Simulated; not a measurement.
**Molecular dynamics, with input and output: CH₆BF₂N (part 1 of 3)**

The run: molecular dynamics of CH₆BF₂N. Method and program: RHF/def2-SVP.

It belongs to a series of runs on one base structure; here: dynamics from the highest image of the converged band. Figures and captions count atoms from 1; the log counts them from 0 in places.

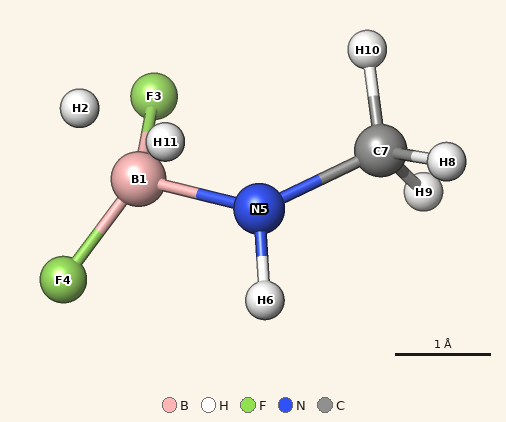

Figure 1. The structure as given in the input (ball-and-stick view, seen at a tilt; atoms are numbered from 1 in the order of the input). Bond lengths as drawn: B–F 1.34 Å, B–N 1.54 Å, C–H 1.09 Å, C–N 1.45 Å and H–N 1.00 Å.

Input:
```yaml
crystal:
  periodic: [false, false, false]
  atoms:
    - { symbol: B, position_ang: [-0.04214, -0.281728, 0.257468] }
    - { symbol: H, position_ang: [-1.030144, 0.186768, 1.212351] }
    - { symbol: F, position_ang: [1.049138, 0.462915, 0.461232] }
    - { symbol: F, position_ang: [-0.633589, -0.213253, -0.941057] }
    - { symbol: "N", position_ang: [0.005928, -1.701578, 0.858167] }
    - { symbol: H, position_ang: [-0.429779, -2.391717, 0.272143] }
    - { symbol: C, position_ang: [1.169462, -2.180592, 1.586186] }
    - { symbol: H, position_ang: [0.916637, -3.069983, 2.162627] }
    - { symbol: H, position_ang: [1.99947, -2.418515, 0.918729] }
    - { symbol: H, position_ang: [1.507825, -1.410972, 2.277127] }
    - { symbol: H, position_ang: [-0.816511, -0.788542, 1.385729] }
basis:
  gaussian: { orbitals: def2-SVP }
hamiltonian:
  xc: hf
md:
  timestep: 0.5
  n_steps: 200
  ensemble: nve
  temperature: 100.0
  initial_velocities: maxwell_boltzmann
  seed: 9463
```

Launched with:
```bash
dft run input.yaml --threads 2 --pin off --max-ram 3072MiB --backend cpu --events-out ev --progress --plain --runs-dir out
```

Log:
```
Engine: dft, aarch64-unknown-linux-gnu
Functional definition: HF
  exchange = exact_x
  correlation = 0
1099 factors; integrals over basis functions are off by at most 3.0e-4 eV
mean field evaluation 1: about -8682.0386 eV, gradient 3.7e1 eV
mean field evaluation 2: about -8682.2293 eV, gradient 3.7e1 eV
mean field evaluation 4: about -8685.1706 eV, gradient 3.2e0 eV
mean field evaluation 8: about -8685.2104 eV, gradient 1.2e-1 eV
mean field -8685.21042657 eV, -319.1755961294 hartree, gradient 2.4e-5 eV, S^2 0.000000; 0 other end points of the search recorded, 0 dependent functions left out
the calculation of the forces begins
reference -8685.21042657 eV, -319.1755961294 hartree; 21, 21 occupied and 79, 79 virtual orbitals, 1099 factors
md step     0: t =     0.00 fs  T =   100.0 K  F+E_penalty+E_count = -8685.21042657 eV  E_kin = 0.116334 eV  conserved = -8685.09409257 eV  (35 SCF iters)
these checks for a lower state are left out or cut short: starts, cluster_reference, orbital_swaps, neighbouring_geometries, increment
1099 factors; integrals over basis functions are off by at most 3.0e-4 eV
mean field evaluation 16: about -8685.2072 eV, gradient 1.4e-3 eV
mean field -8685.20719928 eV, -319.1754775287 hartree, gradient 5.2e-6 eV, S^2 0.000000; 0 other end points of the search recorded, 0 dependent functions left out
the calculation of the forces begins
reference -8685.20719928 eV, -319.1754775287 hartree; 21, 21 occupied and 79, 79 virtual orbitals, 1099 factors
md step     1: t =     0.50 fs  T =    97.3 K  F+E_penalty+E_count = -8685.20719928 eV  E_kin = 0.113160 eV  conserved = -8685.09403943 eV  (37 SCF iters)
[... from here on the SCF iterations and repeated set-up lines of each step are left out, up to the last step ...]
md step     2: t =     1.00 fs  T =    89.7 K  F+E_penalty+E_count = -8685.19826185 eV  E_kin = 0.104341 eV  conserved = -8685.09392058 eV  (38 SCF iters)
md step     3: t =     1.50 fs  T =    78.8 K  F+E_penalty+E_count = -8685.18544632 eV  E_kin = 0.091678 eV  conserved = -8685.09376848 eV  (37 SCF iters)
md step     4: t =     2.00 fs  T =    66.6 K  F+E_penalty+E_count = -8685.17112749 eV  E_kin = 0.077510 eV  conserved = -8685.09361797 eV  (37 SCF iters)
md step     5: t =     2.50 fs  T =    55.2 K  F+E_penalty+E_count = -8685.15767100 eV  E_kin = 0.064173 eV  conserved = -8685.09349787 eV  (38 SCF iters)
md step     6: t =     3.00 fs  T =    46.0 K  F+E_penalty+E_count = -8685.14697308 eV  E_kin = 0.053548 eV  conserved = -8685.09342557 eV  (37 SCF iters)
md step     7: t =     3.50 fs  T =    40.2 K  F+E_penalty+E_count = -8685.14018034 eV  E_kin = 0.046776 eV  conserved = -8685.09340481 eV  (37 SCF iters)
md step     8: t =     4.00 fs  T =    38.0 K  F+E_penalty+E_count = -8685.13762918 eV  E_kin = 0.044203 eV  conserved = -8685.09342581 eV  (37 SCF iters)
md step     9: t =     4.50 fs  T =    39.1 K  F+E_penalty+E_count = -8685.13900416 eV  E_kin = 0.045536 eV  conserved = -8685.09346766 eV  (37 SCF iters)
md step    10: t =     5.00 fs  T =    43.1 K  F+E_penalty+E_count = -8685.14367328 eV  E_kin = 0.050169 eV  conserved = -8685.09350397 eV  (37 SCF iters)
md step    11: t =     5.50 fs  T =    49.5 K  F+E_penalty+E_count = -8685.15110984 eV  E_kin = 0.057599 eV  conserved = -8685.09351094 eV  (37 SCF iters)
md step    12: t =     6.00 fs  T =    58.3 K  F+E_penalty+E_count = -8685.16126490 eV  E_kin = 0.067786 eV  conserved = -8685.09347894 eV  (37 SCF iters)
md step    13: t =     6.50 fs  T =    69.9 K  F+E_penalty+E_count = -8685.17472483 eV  E_kin = 0.081304 eV  conserved = -8685.09342095 eV  (38 SCF iters)
md step    14: t =     7.00 fs  T =    85.2 K  F+E_penalty+E_count = -8685.19252679 eV  E_kin = 0.099153 eV  conserved = -8685.09337412 eV  (37 SCF iters)
md step    15: t =     7.50 fs  T =   105.1 K  F+E_penalty+E_count = -8685.21562331 eV  E_kin = 0.122235 eV  conserved = -8685.09338846 eV  (37 SCF iters)
md step    16: t =     8.00 fs  T =   129.5 K  F+E_penalty+E_count = -8685.24417723 eV  E_kin = 0.150673 eV  conserved = -8685.09350378 eV  (37 SCF iters)
md step    17: t =     8.50 fs  T =   157.6 K  F+E_penalty+E_count = -8685.27705309 eV  E_kin = 0.183337 eV  conserved = -8685.09371646 eV  (37 SCF iters)
md step    18: t =     9.00 fs  T =   187.4 K  F+E_penalty+E_count = -8685.31198940 eV  E_kin = 0.218042 eV  conserved = -8685.09394704 eV  (59 SCF iters)
md step    19: t =     9.50 fs  T =   217.4 K  F+E_penalty+E_count = -8685.34688922 eV  E_kin = 0.252859 eV  conserved = -8685.09403045 eV  (36 SCF iters)
md step    20: t =    10.00 fs  T =   248.0 K  F+E_penalty+E_count = -8685.38224093 eV  E_kin = 0.288455 eV  conserved = -8685.09378580 eV  (36 SCF iters)
md step    21: t =    10.50 fs  T =   283.9 K  F+E_penalty+E_count = -8685.42346353 eV  E_kin = 0.330251 eV  conserved = -8685.09321248 eV  (37 SCF iters)
md step    22: t =    11.00 fs  T =   333.2 K  F+E_penalty+E_count = -8685.48033838 eV  E_kin = 0.387667 eV  conserved = -8685.09267156 eV  (36 SCF iters)
md step    23: t =    11.50 fs  T =   402.9 K  F+E_penalty+E_count = -8685.56137186 eV  E_kin = 0.468690 eV  conserved = -8685.09268160 eV  (36 SCF iters)
md step    24: t =    12.00 fs  T =   492.6 K  F+E_penalty+E_count = -8685.66641319 eV  E_kin = 0.573065 eV  conserved = -8685.09334821 eV  (36 SCF iters)
md step    25: t =    12.50 fs  T =   594.2 K  F+E_penalty+E_count = -8685.78538154 eV  E_kin = 0.691200 eV  conserved = -8685.09418130 eV  (36 SCF iters)
md step    26: t =    13.00 fs  T =   697.0 K  F+E_penalty+E_count = -8685.90542681 eV  E_kin = 0.810809 eV  conserved = -8685.09461779 eV  (36 SCF iters)
md step    27: t =    13.50 fs  T =   795.0 K  F+E_penalty+E_count = -8686.01935761 eV  E_kin = 0.924851 eV  conserved = -8685.09450710 eV  (36 SCF iters)
md step    28: t =    14.00 fs  T =   889.0 K  F+E_penalty+E_count = -8686.12827758 eV  E_kin = 1.034199 eV  conserved = -8685.09407859 eV  (36 SCF iters)
md step    29: t =    14.50 fs  T =   984.0 K  F+E_penalty+E_count = -8686.23843300 eV  E_kin = 1.144762 eV  conserved = -8685.09367118 eV  (36 SCF iters)
md step    30: t =    15.00 fs  T =  1085.2 K  F+E_penalty+E_count = -8686.35605339 eV  E_kin = 1.262498 eV  conserved = -8685.09355550 eV  (36 SCF iters)
md step    31: t =    15.50 fs  T =  1194.1 K  F+E_penalty+E_count = -8686.48303302 eV  E_kin = 1.389154 eV  conserved = -8685.09387904 eV  (36 SCF iters)
md step    32: t =    16.00 fs  T =  1306.5 K  F+E_penalty+E_count = -8686.61457510 eV  E_kin = 1.519941 eV  conserved = -8685.09463408 eV  (36 SCF iters)
md step    33: t =    16.50 fs  T =  1413.1 K  F+E_penalty+E_count = -8686.73946002 eV  E_kin = 1.643876 eV  conserved = -8685.09558443 eV  (36 SCF iters)
md step    34: t =    17.00 fs  T =  1502.4 K  F+E_penalty+E_count = -8686.84401407 eV  E_kin = 1.747811 eV  conserved = -8685.09620320 eV  (36 SCF iters)
md step    35: t =    17.50 fs  T =  1568.3 K  F+E_penalty+E_count = -8686.92031288 eV  E_kin = 1.824444 eV  conserved = -8685.09586917 eV  (36 SCF iters)
md step    36: t =    18.00 fs  T =  1616.4 K  F+E_penalty+E_count = -8686.97493664 eV  E_kin = 1.880367 eV  conserved = -8685.09456975 eV  (36 SCF iters)
md step    37: t =    18.50 fs  T =  1662.8 K  F+E_penalty+E_count = -8687.02790303 eV  E_kin = 1.934436 eV  conserved = -8685.09346694 eV  (36 SCF iters)
md step    38: t =    19.00 fs  T =  1720.5 K  F+E_penalty+E_count = -8687.09531700 eV  E_kin = 2.001494 eV  conserved = -8685.09382349 eV  (36 SCF iters)
md step    39: t =    19.50 fs  T =  1785.0 K  F+E_penalty+E_count = -8687.17180665 eV  E_kin = 2.076570 eV  conserved = -8685.09523702 eV  (36 SCF iters)
md step    40: t =    20.00 fs  T =  1839.5 K  F+E_penalty+E_count = -8687.23614261 eV  E_kin = 2.139914 eV  conserved = -8685.09622853 eV  (36 SCF iters)
md step    41: t =    20.50 fs  T =  1870.7 K  F+E_penalty+E_count = -8687.27236819 eV  E_kin = 2.176269 eV  conserved = -8685.09609920 eV  (36 SCF iters)
md step    42: t =    21.00 fs  T =  1878.9 K  F+E_penalty+E_count = -8687.28105590 eV  E_kin = 2.185844 eV  conserved = -8685.09521158 eV  (36 SCF iters)
md step    43: t =    21.50 fs  T =  1874.5 K  F+E_penalty+E_count = -8687.27494367 eV  E_kin = 2.180736 eV  conserved = -8685.09420739 eV  (36 SCF iters)
md step    44: t =    22.00 fs  T =  1870.3 K  F+E_penalty+E_count = -8687.26927432 eV  E_kin = 2.175745 eV  conserved = -8685.09352951 eV  (36 SCF iters)
md step    45: t =    22.50 fs  T =  1874.9 K  F+E_penalty+E_count = -8687.27452261 eV  E_kin = 2.181145 eV  conserved = -8685.09337779 eV  (36 SCF iters)
md step    46: t =    23.00 fs  T =  1890.4 K  F+E_penalty+E_count = -8687.29290736 eV  E_kin = 2.199131 eV  conserved = -8685.09377680 eV  (35 SCF iters)
md step    47: t =    23.50 fs  T =  1911.2 K  F+E_penalty+E_count = -8687.31799323 eV  E_kin = 2.223421 eV  conserved = -8685.09457253 eV  (36 SCF iters)
md step    48: t =    24.00 fs  T =  1927.3 K  F+E_penalty+E_count = -8687.33743306 eV  E_kin = 2.242072 eV  conserved = -8685.09536072 eV  (36 SCF iters)
md step    49: t =    24.50 fs  T =  1929.0 K  F+E_penalty+E_count = -8687.33961574 eV  E_kin = 2.244090 eV  conserved = -8685.09552581 eV  (36 SCF iters)
md step    50: t =    25.00 fs  T =  1915.4 K  F+E_penalty+E_count = -8687.32293465 eV  E_kin = 2.228239 eV  conserved = -8685.09469577 eV  (36 SCF iters)
md step    51: t =    25.50 fs  T =  1897.1 K  F+E_penalty+E_count = -8687.30042280 eV  E_kin = 2.206950 eV  conserved = -8685.09347235 eV  (59 SCF iters)
md step    52: t =    26.00 fs  T =  1888.4 K  F+E_penalty+E_count = -8687.29006072 eV  E_kin = 2.196868 eV  conserved = -8685.09319301 eV  (36 SCF iters)
md step    53: t =    26.50 fs  T =  1892.4 K  F+E_penalty+E_count = -8687.29576038 eV  E_kin = 2.201528 eV  conserved = -8685.09423276 eV  (36 SCF iters)
md step    54: t =    27.00 fs  T =  1896.9 K  F+E_penalty+E_count = -8687.30221453 eV  E_kin = 2.206783 eV  conserved = -8685.09543174 eV  (36 SCF iters)
md step    55: t =    27.50 fs  T =  1887.2 K  F+E_penalty+E_count = -8687.29111246 eV  E_kin = 2.195421 eV  conserved = -8685.09569116 eV  (36 SCF iters)
md step    56: t =    28.00 fs  T =  1858.9 K  F+E_penalty+E_count = -8687.25749208 eV  E_kin = 2.162475 eV  conserved = -8685.09501749 eV  (36 SCF iters)
md step    57: t =    28.50 fs  T =  1819.5 K  F+E_penalty+E_count = -8687.21073656 eV  E_kin = 2.116708 eV  conserved = -8685.09402854 eV  (36 SCF iters)
md step    58: t =    29.00 fs  T =  1781.5 K  F+E_penalty+E_count = -8687.16574253 eV  E_kin = 2.072468 eV  conserved = -8685.09327500 eV  (38 SCF iters)
md step    59: t =    29.50 fs  T =  1754.6 K  F+E_penalty+E_count = -8687.13422166 eV  E_kin = 2.041191 eV  conserved = -8685.09303096 eV  (38 SCF iters)
md step    60: t =    30.00 fs  T =  1742.1 K  F+E_penalty+E_count = -8687.12002111 eV  E_kin = 2.026676 eV  conserved = -8685.09334478 eV  (38 SCF iters)
md step    61: t =    30.50 fs  T =  1739.9 K  F+E_penalty+E_count = -8687.11817460 eV  E_kin = 2.024078 eV  conserved = -8685.09409652 eV  (38 SCF iters)
md step    62: t =    31.00 fs  T =  1738.1 K  F+E_penalty+E_count = -8687.11696084 eV  E_kin = 2.021989 eV  conserved = -8685.09497142 eV  (37 SCF iters)
md step    63: t =    31.50 fs  T =  1725.9 K  F+E_penalty+E_count = -8687.10321949 eV  E_kin = 2.007793 eV  conserved = -8685.09542635 eV  (37 SCF iters)
md step    64: t =    32.00 fs  T =  1698.6 K  F+E_penalty+E_count = -8687.07091370 eV  E_kin = 1.976006 eV  conserved = -8685.09490735 eV  (37 SCF iters)
md step    65: t =    32.50 fs  T =  1663.7 K  F+E_penalty+E_count = -8687.02894388 eV  E_kin = 1.935429 eV  conserved = -8685.09351458 eV  (38 SCF iters)
md step    66: t =    33.00 fs  T =  1638.5 K  F+E_penalty+E_count = -8686.99854274 eV  E_kin = 1.906122 eV  conserved = -8685.09242121 eV  (38 SCF iters)
md step    67: t =    33.50 fs  T =  1635.9 K  F+E_penalty+E_count = -8686.99585015 eV  E_kin = 1.903099 eV  conserved = -8685.09275122 eV  (38 SCF iters)
md step    68: t =    34.00 fs  T =  1652.3 K  F+E_penalty+E_count = -8687.01618577 eV  E_kin = 1.922140 eV  conserved = -8685.09404531 eV  (38 SCF iters)
md step    69: t =    34.50 fs  T =  1672.2 K  F+E_penalty+E_count = -8687.04034519 eV  E_kin = 1.945391 eV  conserved = -8685.09495387 eV  (38 SCF iters)
md step    70: t =    35.00 fs  T =  1683.9 K  F+E_penalty+E_count = -8687.05388975 eV  E_kin = 1.958995 eV  conserved = -8685.09489452 eV  (38 SCF iters)
md step    71: t =    35.50 fs  T =  1686.9 K  F+E_penalty+E_count = -8687.05662539 eV  E_kin = 1.962401 eV  conserved = -8685.09422406 eV  (38 SCF iters)
md step    72: t =    36.00 fs  T =  1688.8 K  F+E_penalty+E_count = -8687.05819352 eV  E_kin = 1.964679 eV  conserved = -8685.09351471 eV  (38 SCF iters)
md step    73: t =    36.50 fs  T =  1698.8 K  F+E_penalty+E_count = -8687.06945501 eV  E_kin = 1.976324 eV  conserved = -8685.09313061 eV  (38 SCF iters)
md step    74: t =    37.00 fs  T =  1722.0 K  F+E_penalty+E_count = -8687.09646654 eV  E_kin = 2.003259 eV  conserved = -8685.09320714 eV  (39 SCF iters)
md step    75: t =    37.50 fs  T =  1757.3 K  F+E_penalty+E_count = -8687.13803268 eV  E_kin = 2.044304 eV  conserved = -8685.09372859 eV  (38 SCF iters)
md step    76: t =    38.00 fs  T =  1797.8 K  F+E_penalty+E_count = -8687.18595121 eV  E_kin = 2.091418 eV  conserved = -8685.09453326 eV  (38 SCF iters)
md step    77: t =    38.50 fs  T =  1833.2 K  F+E_penalty+E_count = -8687.22786542 eV  E_kin = 2.132619 eV  conserved = -8685.09524654 eV  (38 SCF iters)
md step    78: t =    39.00 fs  T =  1855.1 K  F+E_penalty+E_count = -8687.25344363 eV  E_kin = 2.158134 eV  conserved = -8685.09530943 eV  (38 SCF iters)
md step    79: t =    39.50 fs  T =  1863.9 K  F+E_penalty+E_count = -8687.26276185 eV  E_kin = 2.168351 eV  conserved = -8685.09441069 eV  (38 SCF iters)
md step    80: t =    40.00 fs  T =  1871.2 K  F+E_penalty+E_count = -8687.27001143 eV  E_kin = 2.176825 eV  conserved = -8685.09318668 eV  (38 SCF iters)
md step    81: t =    40.50 fs  T =  1891.4 K  F+E_penalty+E_count = -8687.29328675 eV  E_kin = 2.200316 eV  conserved = -8685.09297027 eV  (38 SCF iters)
md step    82: t =    41.00 fs  T =  1926.8 K  F+E_penalty+E_count = -8687.33559713 eV  E_kin = 2.241475 eV  conserved = -8685.09412193 eV  (38 SCF iters)
md step    83: t =    41.50 fs  T =  1963.7 K  F+E_penalty+E_count = -8687.37995516 eV  E_kin = 2.284490 eV  conserved = -8685.09546468 eV  (60 SCF iters)
md step    84: t =    42.00 fs  T =  1985.7 K  F+E_penalty+E_count = -8687.40587214 eV  E_kin = 2.310000 eV  conserved = -8685.09587239 eV  (37 SCF iters)
md step    85: t =    42.50 fs  T =  1986.4 K  F+E_penalty+E_count = -8687.40615545 eV  E_kin = 2.310844 eV  conserved = -8685.09531194 eV  (37 SCF iters)
md step    86: t =    43.00 fs  T =  1972.0 K  F+E_penalty+E_count = -8687.38851317 eV  E_kin = 2.294144 eV  conserved = -8685.09436898 eV  (38 SCF iters)
md step    87: t =    43.50 fs  T =  1954.4 K  F+E_penalty+E_count = -8687.36721587 eV  E_kin = 2.273630 eV  conserved = -8685.09358598 eV  (37 SCF iters)
md step    88: t =    44.00 fs  T =  1943.8 K  F+E_penalty+E_count = -8687.35452122 eV  E_kin = 2.261263 eV  conserved = -8685.09325800 eV  (37 SCF iters)
md step    89: t =    44.50 fs  T =  1944.6 K  F+E_penalty+E_count = -8687.35565639 eV  E_kin = 2.262178 eV  conserved = -8685.09347795 eV  (37 SCF iters)
md step    90: t =    45.00 fs  T =  1953.9 K  F+E_penalty+E_count = -8687.36717439 eV  E_kin = 2.272999 eV  conserved = -8685.09417569 eV  (37 SCF iters)
md step    91: t =    45.50 fs  T =  1962.6 K  F+E_penalty+E_count = -8687.37823678 eV  E_kin = 2.283166 eV  conserved = -8685.09507117 eV  (36 SCF iters)
md step    92: t =    46.00 fs  T =  1959.7 K  F+E_penalty+E_count = -8687.37539036 eV  E_kin = 2.279764 eV  conserved = -8685.09562593 eV  (36 SCF iters)
md step    93: t =    46.50 fs  T =  1939.1 K  F+E_penalty+E_count = -8687.35105836 eV  E_kin = 2.255803 eV  conserved = -8685.09525557 eV  (36 SCF iters)
md step    94: t =    47.00 fs  T =  1906.4 K  F+E_penalty+E_count = -8687.31183886 eV  E_kin = 2.217838 eV  conserved = -8685.09400119 eV  (36 SCF iters)
md step    95: t =    47.50 fs  T =  1877.2 K  F+E_penalty+E_count = -8687.27682719 eV  E_kin = 2.183853 eV  conserved = -8685.09297443 eV  (37 SCF iters)
md step    96: t =    48.00 fs  T =  1863.5 K  F+E_penalty+E_count = -8687.26111907 eV  E_kin = 2.167840 eV  conserved = -8685.09327954 eV  (37 SCF iters)
md step    97: t =    48.50 fs  T =  1861.8 K  F+E_penalty+E_count = -8687.26040362 eV  E_kin = 2.165921 eV  conserved = -8685.09448238 eV  (36 SCF iters)
md step    98: t =    49.00 fs  T =  1858.1 K  F+E_penalty+E_count = -8687.25691291 eV  E_kin = 2.161644 eV  conserved = -8685.09526870 eV  (36 SCF iters)
md step    99: t =    49.50 fs  T =  1842.2 K  F+E_penalty+E_count = -8687.23815427 eV  E_kin = 2.143065 eV  conserved = -8685.09508880 eV  (36 SCF iters)
md step   100: t =    50.00 fs  T =  1815.1 K  F+E_penalty+E_count = -8687.20585526 eV  E_kin = 2.111525 eV  conserved = -8685.09433015 eV  (37 SCF iters)
md step   101: t =    50.50 fs  T =  1785.8 K  F+E_penalty+E_count = -8687.17108269 eV  E_kin = 2.077501 eV  conserved = -8685.09358185 eV  (38 SCF iters)
md step   102: t =    51.00 fs  T =  1764.0 K  F+E_penalty+E_count = -8687.14536745 eV  E_kin = 2.052163 eV  conserved = -8685.09320397 eV  (38 SCF iters)
md step   103: t =    51.50 fs  T =  1754.8 K  F+E_penalty+E_count = -8687.13473669 eV  E_kin = 2.041424 eV  conserved = -8685.09331293 eV  (38 SCF iters)
md step   104: t =    52.00 fs  T =  1756.7 K  F+E_penalty+E_count = -8687.13755613 eV  E_kin = 2.043687 eV  conserved = -8685.09386926 eV  (38 SCF iters)
md step   105: t =    52.50 fs  T =  1762.6 K  F+E_penalty+E_count = -8687.14514296 eV  E_kin = 2.050452 eV  conserved = -8685.09469080 eV  (38 SCF iters)
md step   106: t =    53.00 fs  T =  1761.8 K  F+E_penalty+E_count = -8687.14495162 eV  E_kin = 2.049566 eV  conserved = -8685.09538528 eV  (38 SCF iters)
```

The run behind this (11 atoms in its input) took 3 min of wall time on 2 threads of Arm Neoverse V2, with a peak memory of 0.18 GiB. The host was shared, and the program was a development build.
